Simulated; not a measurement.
Input of the run:

```
crystal:
  lattice:
    - [2.8718157738, 0.0, 0.0]
    - [-1.4359078869, 2.4870654151, 0.0]
    - [0.0, 0.0, 10.1810097801]
  atoms:
    - { symbol: Al, position: [0.3333333333, 0.6666666667, 0.7935157332] }
    - { symbol: Al, position: [0.6666666667, 0.3333333333, 0.2064842668] }
    - { symbol: Al, position: [0.0, 0.0, 0.5] }
    - { symbol: W, position: [0.0, 0.0, 0.0] }
    - { symbol: O, position: [0.3333333333, 0.6666666667, 0.4015426635] }
    - { symbol: O, position: [0.6666666667, 0.3333333333, 0.5984573365] }
basis:
  ecutwfc: 420
kpoints:
  mp_grid: { grid: [18, 18, 4] }
  band_path:
    path:
      - [[0.0, 0.0, 0.0], [0.5, 0.0, 0.0], [0.33333333, 0.33333333, 0.0], [0.0, 0.0, 0.0], [0.0, 0.0, 0.5], [0.5, 0.0, 0.5], [0.33333333, 0.33333333, 0.5], [0.0, 0.0, 0.5]]
      - [[0.5, 0.0, 0.5], [0.5, 0.0, 0.0]]
      - [[0.33333333, 0.33333333, 0.5], [0.33333333, 0.33333333, 0.0]]
    npoints: 14
hamiltonian:
  xc: pbe
scf:
  occupations: { method: gaussian, width: 0.1 }
  n_extra_bands: 15
output:
  forces: true
  stress: true
  eigenvalues: true
  populations: true
  dos: { projected: true, de: 0.02, nscf_kmesh: { grid: [22, 22, 5] } }
  bader: true
  write_density: true
  write_potential: true
  elf: true
  volumetric_format: npy
```

Launched with:
```bash
dft run input.yaml --threads 1 --pin off --max-ram 2048MiB --backend cpu --events-out ev --progress --plain --runs-dir out
```

Predict the main features of the band structure. The path is Γ–M–K–Γ–A–L–H–A|L–M|H–K.

A metal: 1 band crosses the Fermi level along this path. Bands cross the Fermi level on Γ–M, M–K, K–Γ, A–L, L–H and H–A, and not on Γ–A, L–M and H–K. At Γ the nearest levels lie 0.56 eV below and 1.12 eV above the Fermi level.

The structure is an invented one, so it need not be a known or stable phase. The electron count is odd and the run has no spin polarisation, so a magnetic state may lie lower. Spin-orbit coupling is left out, which matters for W.

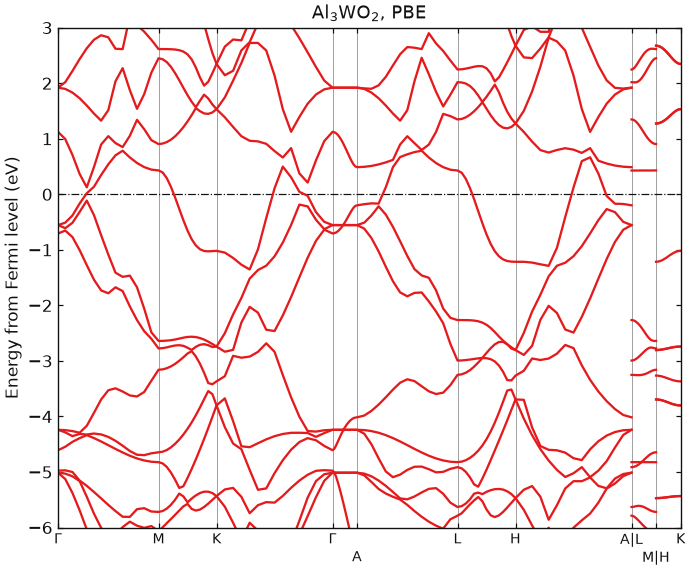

Band structure. Energies are counted from the Fermi level.

The PBE single point behind this (6 atoms in its input) took 2.3 min (wall time) on one thread of Arm Neoverse V2, with a peak memory of 0.59 GiB. The host was shared with other jobs. The program was a development build.
